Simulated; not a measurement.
# Which axis? Three views of KBiO₃

KBiO₃ in the tetragonal space group I4/mcm; a = 5.884 Å and c = 8.477 Å. Cell and atoms were relaxed with PBEsol.

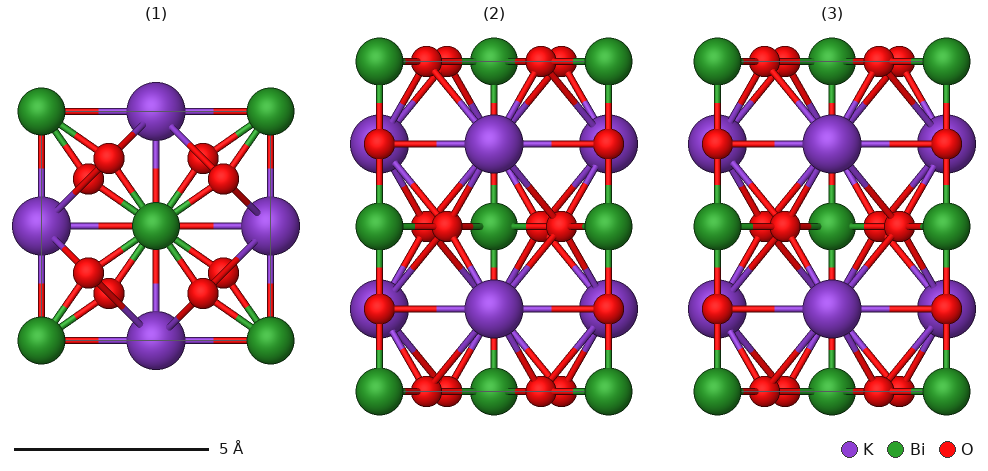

**Which panel looks down c?** Panel (1). Down c the outline of a tetragonal cell is a square, 5.88 Å on a side. The other two show rectangles of 5.88 by 8.48 Å.

Atoms that lie behind one another merge in such a view: the 45 balls drawn show at 27 places down a, 27 places down b and 17 places down c.

The structure was constructed for the calculation and doesn't come from an experiment.

Run time: 14 s on 4 threads of Arm Neoverse V2, shared host (cell relaxation, PBEsol, KBiO3, 10 atoms, k-mesh 8×8×8, cutoff 420 eV).
